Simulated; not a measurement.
## Molecular dynamics of C$_{4}$H$_{3}$N (part 1 of 4)

System: C$_{4}$H$_{3}$N.
Method: UKS PBE0-D4/cc-pVDZ.

It belongs to a series of runs on one base structure; here: dynamics from the highest image of the converged band. Figures and captions count atoms from 1; the log counts them from 0 in places.

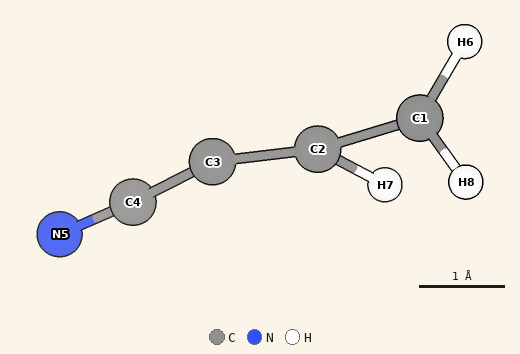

Fig. 1: The input geometry (ball-and-stick view, seen at a tilt; atoms are numbered from 1 in the order of the input).

**Input**
```yaml
crystal:
  periodic: [false, false, false]
  atoms:
    - { symbol: C, position_ang: [-0.816413, -0.61293, 1.314943] }
    - { symbol: C, position_ang: [-0.207824, 0.004653, 0.191217] }
    - { symbol: C, position_ang: [0.054467, 0.824202, -0.752969] }
    - { symbol: C, position_ang: [0.863974, 1.146791, -1.808728] }
    - { symbol: "N", position_ang: [1.508769, 1.493388, -2.72455] }
    - { symbol: H, position_ang: [-0.381058, -0.463305, 2.306243] }
    - { symbol: H, position_ang: [0.473953, -0.938563, 0.316809] }
    - { symbol: H, position_ang: [-1.495869, -1.454234, 1.157036] }
magnetization:
  spin_polarized: true
basis:
  gaussian: { orbitals: cc-pVDZ }
hamiltonian:
  xc: pbe0
  dispersion: d4
md:
  timestep: 0.5
  n_steps: 200
  ensemble: nve
  temperature: 100.0
  initial_velocities: maxwell_boltzmann
  seed: 7746
```

Machine: 2 threads of AMD EPYC (Zen 4), 16 GiB of memory available, shared host.

Command:
```bash
dft run input.yaml --threads 2 --pin off --max-ram 3072MiB --backend cpu --events-out ev --progress --plain --runs-dir out
```

**What the program printed**
```
Engine: dft, x86_64-unknown-linux-gnu
Functional definition: PBE0
  parameter a = 0.25
  parameter kappa = 0.804
  parameter beta = 0.06672455060314922
  exchange = (1 - a)*pbe_x(kappa = kappa, mu = beta*pi^2/3) + a*exact_x
  correlation = pbe_c(beta = beta)
913 factors; integrals over basis functions are off by at most 3.7e-4 eV
mean field evaluation 1: about -5670.1144 eV, gradient 2.9e1 eV
mean field evaluation 2: about -5659.8983 eV, gradient 4.9e1 eV
mean field evaluation 4: about -5674.4387 eV, gradient 6.0e0 eV
mean field evaluation 8: about -5674.6756 eV, gradient 3.7e-1 eV
mean field evaluation 16: about -5674.6764 eV, gradient 2.7e-5 eV
mean field evaluation 32: about -5669.5840 eV, gradient 1.3e1 eV
mean field -5674.73873442 eV, -208.5428020139 hartree, gradient 2.2e-5 eV, S^2 0.376640; 4 other end points of the search recorded, 0 dependent functions left out
the calculation of the forces begins
reference -5674.73875446 eV, -208.5428027503 hartree; 17, 17 occupied and 68, 68 virtual orbitals, 913 factors
md step     0: t =     0.00 fs  T =   100.0 K  F+E_penalty+E_count = -5674.84957056 eV  E_kin = 0.077556 eV  conserved = -5674.77201456 eV  (102 SCF iters)
these checks for a lower state are left out or cut short: starts, cluster_reference, orbital_swaps, neighbouring_geometries, increment
913 factors; integrals over basis functions are off by at most 3.6e-4 eV
mean field -5674.73865767 eV, -208.5427991933 hartree, gradient 2.4e-5 eV, S^2 0.405158; 0 other end points of the search recorded, 0 dependent functions left out
the calculation of the forces begins
reference -5674.73867772 eV, -208.5427999302 hartree; 17, 17 occupied and 68, 68 virtual orbitals, 913 factors
md step     1: t =     0.50 fs  T =   100.0 K  F+E_penalty+E_count = -5674.84953648 eV  E_kin = 0.077525 eV  conserved = -5674.77201195 eV  (41 SCF iters)
[... from here on the SCF iterations and repeated set-up lines of each step are left out, up to the last step ...]
md step     2: t =     1.00 fs  T =   100.0 K  F+E_penalty+E_count = -5674.84952002 eV  E_kin = 0.077530 eV  conserved = -5674.77199046 eV  (42 SCF iters)
md step     3: t =     1.50 fs  T =   100.5 K  F+E_penalty+E_count = -5674.84989263 eV  E_kin = 0.077935 eV  conserved = -5674.77195721 eV  (40 SCF iters)
md step     4: t =     2.00 fs  T =   102.2 K  F+E_penalty+E_count = -5674.85121453 eV  E_kin = 0.079293 eV  conserved = -5674.77192134 eV  (40 SCF iters)
md step     5: t =     2.50 fs  T =   106.0 K  F+E_penalty+E_count = -5674.85409340 eV  E_kin = 0.082202 eV  conserved = -5674.77189149 eV  (40 SCF iters)
md step     6: t =     3.00 fs  T =   112.4 K  F+E_penalty+E_count = -5674.85904677 eV  E_kin = 0.087172 eV  conserved = -5674.77187439 eV  (37 SCF iters)
md step     7: t =     3.50 fs  T =   121.9 K  F+E_penalty+E_count = -5674.86639922 eV  E_kin = 0.094526 eV  conserved = -5674.77187299 eV  (39 SCF iters)
md step     8: t =     4.00 fs  T =   134.5 K  F+E_penalty+E_count = -5674.87623622 eV  E_kin = 0.104350 eV  conserved = -5674.77188658 eV  (37 SCF iters)
md step     9: t =     4.50 fs  T =   150.2 K  F+E_penalty+E_count = -5674.88841572 eV  E_kin = 0.116504 eV  conserved = -5674.77191180 eV  (38 SCF iters)
md step    10: t =     5.00 fs  T =   168.5 K  F+E_penalty+E_count = -5674.90262292 eV  E_kin = 0.130679 eV  conserved = -5674.77194375 eV  (37 SCF iters)
md step    11: t =     5.50 fs  T =   188.9 K  F+E_penalty+E_count = -5674.91844626 eV  E_kin = 0.146469 eV  conserved = -5674.77197763 eV  (37 SCF iters)
md step    12: t =     6.00 fs  T =   210.7 K  F+E_penalty+E_count = -5674.93545298 eV  E_kin = 0.163443 eV  conserved = -5674.77200966 eV  (37 SCF iters)
md step    13: t =     6.50 fs  T =   233.7 K  F+E_penalty+E_count = -5674.95324839 eV  E_kin = 0.181211 eV  conserved = -5674.77203747 eV  (37 SCF iters)
md step    14: t =     7.00 fs  T =   257.2 K  F+E_penalty+E_count = -5674.97150914 eV  E_kin = 0.199448 eV  conserved = -5674.77206082 eV  (37 SCF iters)
md step    15: t =     7.50 fs  T =   281.0 K  F+E_penalty+E_count = -5674.98998271 eV  E_kin = 0.217901 eV  conserved = -5674.77208167 eV  (37 SCF iters)
md step    16: t =     8.00 fs  T =   304.7 K  F+E_penalty+E_count = -5675.00845037 eV  E_kin = 0.236346 eV  conserved = -5674.77210429 eV  (37 SCF iters)
md step    17: t =     8.50 fs  T =   328.2 K  F+E_penalty+E_count = -5675.02665924 eV  E_kin = 0.254526 eV  conserved = -5674.77213355 eV  (37 SCF iters)
md step    18: t =     9.00 fs  T =   350.8 K  F+E_penalty+E_count = -5675.04424712 eV  E_kin = 0.272074 eV  conserved = -5674.77217273 eV  (36 SCF iters)
md step    19: t =     9.50 fs  T =   372.0 K  F+E_penalty+E_count = -5675.06069663 eV  E_kin = 0.288476 eV  conserved = -5674.77222073 eV  (37 SCF iters)
md step    20: t =    10.00 fs  T =   390.8 K  F+E_penalty+E_count = -5675.07535675 eV  E_kin = 0.303086 eV  conserved = -5674.77227102 eV  (37 SCF iters, 3 dispersion substeps)
md step    21: t =    10.50 fs  T =   406.5 K  F+E_penalty+E_count = -5675.08754572 eV  E_kin = 0.315233 eV  conserved = -5674.77231319 eV  (36 SCF iters, 3 dispersion substeps)
md step    22: t =    11.00 fs  T =   418.2 K  F+E_penalty+E_count = -5675.09671073 eV  E_kin = 0.324374 eV  conserved = -5674.77233672 eV  (35 SCF iters, 3 dispersion substeps)
md step    23: t =    11.50 fs  T =   425.8 K  F+E_penalty+E_count = -5675.10258722 eV  E_kin = 0.330252 eV  conserved = -5674.77233505 eV  (36 SCF iters, 3 dispersion substeps)
md step    24: t =    12.00 fs  T =   429.4 K  F+E_penalty+E_count = -5675.10529586 eV  E_kin = 0.332988 eV  conserved = -5674.77230832 eV  (36 SCF iters, 3 dispersion substeps)
md step    25: t =    12.50 fs  T =   429.5 K  F+E_penalty+E_count = -5675.10533885 eV  E_kin = 0.333076 eV  conserved = -5674.77226294 eV  (37 SCF iters, 3 dispersion substeps)
md step    26: t =    13.00 fs  T =   427.2 K  F+E_penalty+E_count = -5675.10350073 eV  E_kin = 0.331292 eV  conserved = -5674.77220897 eV  (37 SCF iters, 3 dispersion substeps)
md step    27: t =    13.50 fs  T =   423.6 K  F+E_penalty+E_count = -5675.10069199 eV  E_kin = 0.328535 eV  conserved = -5674.77215681 eV  (37 SCF iters, 3 dispersion substeps)
md step    28: t =    14.00 fs  T =   419.9 K  F+E_penalty+E_count = -5675.09778731 eV  E_kin = 0.325673 eV  conserved = -5674.77211444 eV  (37 SCF iters, 3 dispersion substeps)
md step    29: t =    14.50 fs  T =   417.0 K  F+E_penalty+E_count = -5675.09550032 eV  E_kin = 0.323414 eV  conserved = -5674.77208627 eV  (37 SCF iters, 3 dispersion substeps)
md step    30: t =    15.00 fs  T =   415.5 K  F+E_penalty+E_count = -5675.09431425 eV  E_kin = 0.322241 eV  conserved = -5674.77207325 eV  (37 SCF iters, 3 dispersion substeps)
md step    31: t =    15.50 fs  T =   415.7 K  F+E_penalty+E_count = -5675.09446787 eV  E_kin = 0.322394 eV  conserved = -5674.77207371 eV  (37 SCF iters, 3 dispersion substeps)
md step    32: t =    16.00 fs  T =   417.6 K  F+E_penalty+E_count = -5675.09598466 eV  E_kin = 0.323901 eV  conserved = -5674.77208407 eV  (37 SCF iters, 3 dispersion substeps)
md step    33: t =    16.50 fs  T =   421.2 K  F+E_penalty+E_count = -5675.09873377 eV  E_kin = 0.326634 eV  conserved = -5674.77209931 eV  (37 SCF iters, 3 dispersion substeps)
md step    34: t =    17.00 fs  T =   426.0 K  F+E_penalty+E_count = -5675.10251503 eV  E_kin = 0.330402 eV  conserved = -5674.77211288 eV  (37 SCF iters, 3 dispersion substeps)
md step    35: t =    17.50 fs  T =   432.0 K  F+E_penalty+E_count = -5675.10716147 eV  E_kin = 0.335043 eV  conserved = -5674.77211817 eV  (37 SCF iters, 3 dispersion substeps)
md step    36: t =    18.00 fs  T =   439.1 K  F+E_penalty+E_count = -5675.11264018 eV  E_kin = 0.340529 eV  conserved = -5674.77211094 eV  (36 SCF iters, 3 dispersion substeps)
md step    37: t =    18.50 fs  T =   447.4 K  F+E_penalty+E_count = -5675.11911484 eV  E_kin = 0.347023 eV  conserved = -5674.77209172 eV  (37 SCF iters, 3 dispersion substeps)
md step    38: t =    19.00 fs  T =   457.5 K  F+E_penalty+E_count = -5675.12692476 eV  E_kin = 0.354856 eV  conserved = -5674.77206906 eV  (37 SCF iters, 3 dispersion substeps)
md step    39: t =    19.50 fs  T =   469.8 K  F+E_penalty+E_count = -5675.13644521 eV  E_kin = 0.364387 eV  conserved = -5674.77205834 eV  (37 SCF iters, 3 dispersion substeps)
md step    40: t =    20.00 fs  T =   484.5 K  F+E_penalty+E_count = -5675.14784910 eV  E_kin = 0.375773 eV  conserved = -5674.77207602 eV  (37 SCF iters, 3 dispersion substeps)
md step    41: t =    20.50 fs  T =   501.2 K  F+E_penalty+E_count = -5675.16086082 eV  E_kin = 0.388730 eV  conserved = -5674.77213124 eV  (37 SCF iters, 3 dispersion substeps)
md step    42: t =    21.00 fs  T =   518.9 K  F+E_penalty+E_count = -5675.17463304 eV  E_kin = 0.402415 eV  conserved = -5674.77221792 eV  (38 SCF iters, 3 dispersion substeps)
md step    43: t =    21.50 fs  T =   535.8 K  F+E_penalty+E_count = -5675.18784971 eV  E_kin = 0.415534 eV  conserved = -5674.77231541 eV  (38 SCF iters, 3 dispersion substeps)
md step    44: t =    22.00 fs  T =   550.1 K  F+E_penalty+E_count = -5675.19904651 eV  E_kin = 0.426650 eV  conserved = -5674.77239658 eV  (43 SCF iters, 3 dispersion substeps)
md step    45: t =    22.50 fs  T =   560.4 K  F+E_penalty+E_count = -5675.20702682 eV  E_kin = 0.434588 eV  conserved = -5674.77243895 eV  (44 SCF iters, 3 dispersion substeps)
md step    46: t =    23.00 fs  T =   565.7 K  F+E_penalty+E_count = -5675.21120380 eV  E_kin = 0.438771 eV  conserved = -5674.77243316 eV  (44 SCF iters, 3 dispersion substeps)
md step    47: t =    23.50 fs  T =   566.5 K  F+E_penalty+E_count = -5675.21174510 eV  E_kin = 0.439361 eV  conserved = -5674.77238383 eV  (43 SCF iters, 3 dispersion substeps)
md step    48: t =    24.00 fs  T =   563.7 K  F+E_penalty+E_count = -5675.20949933 eV  E_kin = 0.437194 eV  conserved = -5674.77230573 eV  (40 SCF iters, 3 dispersion substeps)
md step    49: t =    24.50 fs  T =   559.0 K  F+E_penalty+E_count = -5675.20576597 eV  E_kin = 0.433549 eV  conserved = -5674.77221717 eV  (40 SCF iters, 3 dispersion substeps)
md step    50: t =    25.00 fs  T =   554.3 K  F+E_penalty+E_count = -5675.20200614 eV  E_kin = 0.429871 eV  conserved = -5674.77213479 eV  (41 SCF iters, 3 dispersion substeps)
md step    51: t =    25.50 fs  T =   551.2 K  F+E_penalty+E_count = -5675.19957495 eV  E_kin = 0.427504 eV  conserved = -5674.77207096 eV  (98 SCF iters, 3 dispersion substeps)
md step    52: t =    26.00 fs  T =   551.2 K  F+E_penalty+E_count = -5675.19952017 eV  E_kin = 0.427487 eV  conserved = -5674.77203314 eV  (40 SCF iters, 3 dispersion substeps)
md step    53: t =    26.50 fs  T =   555.0 K  F+E_penalty+E_count = -5675.20246096 eV  E_kin = 0.430437 eV  conserved = -5674.77202395 eV  (40 SCF iters, 3 dispersion substeps)
md step    54: t =    27.00 fs  T =   562.8 K  F+E_penalty+E_count = -5675.20854692 eV  E_kin = 0.436506 eV  conserved = -5674.77204124 eV  (41 SCF iters, 3 dispersion substeps)
md step    55: t =    27.50 fs  T =   574.3 K  F+E_penalty+E_count = -5675.21749835 eV  E_kin = 0.445421 eV  conserved = -5674.77207748 eV  (40 SCF iters, 3 dispersion substeps)
md step    56: t =    28.00 fs  T =   588.8 K  F+E_penalty+E_count = -5675.22873452 eV  E_kin = 0.456615 eV  conserved = -5674.77211950 eV  (40 SCF iters, 3 dispersion substeps)
md step    57: t =    28.50 fs  T =   605.3 K  F+E_penalty+E_count = -5675.24159025 eV  E_kin = 0.469441 eV  conserved = -5674.77214975 eV  (40 SCF iters, 3 dispersion substeps)
md step    58: t =    29.00 fs  T =   623.4 K  F+E_penalty+E_count = -5675.25559689 eV  E_kin = 0.483447 eV  conserved = -5674.77215033 eV  (45 SCF iters, 3 dispersion substeps)
md step    59: t =    29.50 fs  T =   643.0 K  F+E_penalty+E_count = -5675.27075895 eV  E_kin = 0.498648 eV  conserved = -5674.77211057 eV  (48 SCF iters, 3 dispersion substeps)
md step    60: t =    30.00 fs  T =   664.9 K  F+E_penalty+E_count = -5675.28771085 eV  E_kin = 0.515676 eV  conserved = -5674.77203465 eV  (48 SCF iters, 3 dispersion substeps)
md step    61: t =    30.50 fs  T =   690.7 K  F+E_penalty+E_count = -5675.30763468 eV  E_kin = 0.535688 eV  conserved = -5674.77194663 eV  (47 SCF iters, 3 dispersion substeps)
md step    62: t =    31.00 fs  T =   722.1 K  F+E_penalty+E_count = -5675.33188409 eV  E_kin = 0.560001 eV  conserved = -5674.77188317 eV  (48 SCF iters, 3 dispersion substeps)
md step    63: t =    31.50 fs  T =   760.1 K  F+E_penalty+E_count = -5675.36141619 eV  E_kin = 0.589537 eV  conserved = -5674.77187887 eV  (48 SCF iters, 3 dispersion substeps)
md step    64: t =    32.00 fs  T =   805.0 K  F+E_penalty+E_count = -5675.39626949 eV  E_kin = 0.624322 eV  conserved = -5674.77194781 eV  (48 SCF iters, 3 dispersion substeps)
md step    65: t =    32.50 fs  T =   855.2 K  F+E_penalty+E_count = -5675.43535773 eV  E_kin = 0.663282 eV  conserved = -5674.77207528 eV  (48 SCF iters, 3 dispersion substeps)
md step    66: t =    33.00 fs  T =   908.3 K  F+E_penalty+E_count = -5675.47669903 eV  E_kin = 0.704473 eV  conserved = -5674.77222581 eV  (47 SCF iters, 3 dispersion substeps)
md step    67: t =    33.50 fs  T =   961.4 K  F+E_penalty+E_count = -5675.51796492 eV  E_kin = 0.745604 eV  conserved = -5674.77236088 eV  (48 SCF iters, 3 dispersion substeps)
md step    68: t =    34.00 fs  T =  1011.7 K  F+E_penalty+E_count = -5675.55708223 eV  E_kin = 0.784627 eV  conserved = -5674.77245510 eV  (48 SCF iters, 3 dispersion substeps)
md step    69: t =    34.50 fs  T =  1057.5 K  F+E_penalty+E_count = -5675.59264151 eV  E_kin = 0.820139 eV  conserved = -5674.77250229 eV  (48 SCF iters, 3 dispersion substeps)
md step    70: t =    35.00 fs  T =  1097.9 K  F+E_penalty+E_count = -5675.62401158 eV  E_kin = 0.851500 eV  conserved = -5674.77251167 eV  (49 SCF iters, 3 dispersion substeps)
md step    71: t =    35.50 fs  T =  1133.0 K  F+E_penalty+E_count = -5675.65120928 eV  E_kin = 0.878709 eV  conserved = -5674.77249978 eV  (48 SCF iters, 3 dispersion substeps)
md step    72: t =    36.00 fs  T =  1163.2 K  F+E_penalty+E_count = -5675.67464374 eV  E_kin = 0.902161 eV  conserved = -5674.77248306 eV  (49 SCF iters, 3 dispersion substeps)
md step    73: t =    36.50 fs  T =  1189.3 K  F+E_penalty+E_count = -5675.69484642 eV  E_kin = 0.922372 eV  conserved = -5674.77247453 eV  (49 SCF iters, 3 dispersion substeps)
md step    74: t =    37.00 fs  T =  1211.7 K  F+E_penalty+E_count = -5675.71224880 eV  E_kin = 0.939766 eV  conserved = -5674.77248277 eV  (49 SCF iters, 3 dispersion substeps)
md step    75: t =    37.50 fs  T =  1230.7 K  F+E_penalty+E_count = -5675.72702888 eV  E_kin = 0.954517 eV  conserved = -5674.77251183 eV  (49 SCF iters, 3 dispersion substeps)
md step    76: t =    38.00 fs  T =  1246.2 K  F+E_penalty+E_count = -5675.73903120 eV  E_kin = 0.966470 eV  conserved = -5674.77256130 eV  (48 SCF iters, 3 dispersion substeps)
md step    77: t =    38.50 fs  T =  1257.3 K  F+E_penalty+E_count = -5675.74776511 eV  E_kin = 0.975141 eV  conserved = -5674.77262456 eV  (47 SCF iters, 3 dispersion substeps)
md step    78: t =    39.00 fs  T =  1263.4 K  F+E_penalty+E_count = -5675.75250073 eV  E_kin = 0.979812 eV  conserved = -5674.77268883 eV  (48 SCF iters, 3 dispersion substeps)
md step    79: t =    39.50 fs  T =  1263.3 K  F+E_penalty+E_count = -5675.75247289 eV  E_kin = 0.979738 eV  conserved = -5674.77273468 eV  (49 SCF iters, 3 dispersion substeps)
md step    80: t =    40.00 fs  T =  1256.4 K  F+E_penalty+E_count = -5675.74718658 eV  E_kin = 0.974447 eV  conserved = -5674.77273939 eV  (49 SCF iters, 3 dispersion substeps)
md step    81: t =    40.50 fs  T =  1243.1 K  F+E_penalty+E_count = -5675.73676202 eV  E_kin = 0.964076 eV  conserved = -5674.77268565 eV  (48 SCF iters, 3 dispersion substeps)
md step    82: t =    41.00 fs  T =  1224.4 K  F+E_penalty+E_count = -5675.72218957 eV  E_kin = 0.949617 eV  conserved = -5674.77257218 eV  (47 SCF iters, 3 dispersion substeps)
md step    83: t =    41.50 fs  T =  1202.9 K  F+E_penalty+E_count = -5675.70533247 eV  E_kin = 0.932911 eV  conserved = -5674.77242163 eV  (47 SCF iters, 3 dispersion substeps)
md step    84: t =    42.00 fs  T =  1181.5 K  F+E_penalty+E_count = -5675.68856358 eV  E_kin = 0.916286 eV  conserved = -5674.77227795 eV  (49 SCF iters, 3 dispersion substeps)
md step    85: t =    42.50 fs  T =  1162.9 K  F+E_penalty+E_count = -5675.67408610 eV  E_kin = 0.901896 eV  conserved = -5674.77218964 eV  (47 SCF iters, 3 dispersion substeps)
md step    86: t =    43.00 fs  T =  1148.9 K  F+E_penalty+E_count = -5675.66319827 eV  E_kin = 0.891012 eV  conserved = -5674.77218580 eV  (46 SCF iters, 3 dispersion substeps)
md step    87: t =    43.50 fs  T =  1139.3 K  F+E_penalty+E_count = -5675.65585965 eV  E_kin = 0.883599 eV  conserved = -5674.77226062 eV  (47 SCF iters, 3 dispersion substeps)
md step    88: t =    44.00 fs  T =  1132.6 K  F+E_penalty+E_count = -5675.65079114 eV  E_kin = 0.878414 eV  conserved = -5674.77237708 eV  (46 SCF iters, 3 dispersion substeps)
md step    89: t =    44.50 fs  T =  1126.4 K  F+E_penalty+E_count = -5675.64605358 eV  E_kin = 0.873567 eV  conserved = -5674.77248673 eV  (47 SCF iters, 3 dispersion substeps)
md step    90: t =    45.00 fs  T =  1118.2 K  F+E_penalty+E_count = -5675.63980535 eV  E_kin = 0.867253 eV  conserved = -5674.77255237 eV  (49 SCF iters, 3 dispersion substeps)
md step    91: t =    45.50 fs  T =  1106.7 K  F+E_penalty+E_count = -5675.63089860 eV  E_kin = 0.858339 eV  conserved = -5674.77255966 eV  (49 SCF iters, 3 dispersion substeps)
md step    92: t =    46.00 fs  T =  1091.6 K  F+E_penalty+E_count = -5675.61912560 eV  E_kin = 0.846610 eV  conserved = -5674.77251581 eV  (49 SCF iters, 3 dispersion substeps)
md step    93: t =    46.50 fs  T =  1073.7 K  F+E_penalty+E_count = -5675.60512124 eV  E_kin = 0.832680 eV  conserved = -5674.77244114 eV  (113 SCF iters, 3 dispersion substeps)
md step    94: t =    47.00 fs  T =  1054.3 K  F+E_penalty+E_count = -5675.59004781 eV  E_kin = 0.817689 eV  conserved = -5674.77235912 eV  (51 SCF iters, 3 dispersion substeps)
md step    95: t =    47.50 fs  T =  1035.3 K  F+E_penalty+E_count = -5675.57521223 eV  E_kin = 0.802922 eV  conserved = -5674.77229041 eV  (51 SCF iters, 3 dispersion substeps)
md step    96: t =    48.00 fs  T =  1017.9 K  F+E_penalty+E_count = -5675.56172110 eV  E_kin = 0.789472 eV  conserved = -5674.77224925 eV  (51 SCF iters, 3 dispersion substeps)
md step    97: t =    48.50 fs  T =  1003.1 K  F+E_penalty+E_count = -5675.55023258 eV  E_kin = 0.777990 eV  conserved = -5674.77224286 eV  (51 SCF iters, 3 dispersion substeps)
md step    98: t =    49.00 fs  T =   991.0 K  F+E_penalty+E_count = -5675.54082531 eV  E_kin = 0.768554 eV  conserved = -5674.77227142 eV  (50 SCF iters, 3 dispersion substeps)
md step    99: t =    49.50 fs  T =   980.8 K  F+E_penalty+E_count = -5675.53298867 eV  E_kin = 0.760661 eV  conserved = -5674.77232744 eV  (50 SCF iters, 3 dispersion substeps)
md step   100: t =    50.00 fs  T =   971.3 K  F+E_penalty+E_count = -5675.52573683 eV  E_kin = 0.753340 eV  conserved = -5674.77239691 eV  (48 SCF iters, 3 dispersion substeps)
md step   101: t =    50.50 fs  T =   961.1 K  F+E_penalty+E_count = -5675.51783610 eV  E_kin = 0.745376 eV  conserved = -5674.77246023 eV  (48 SCF iters, 3 dispersion substeps)
```

Cost: the PBE0-D4/cc-pVDZ dynamics run behind this (8 atoms in its input) took 5.3 min on 2 threads of AMD EPYC 9R14 (Zen 4). The machine was shared, so the time is rough. The program was a development build.
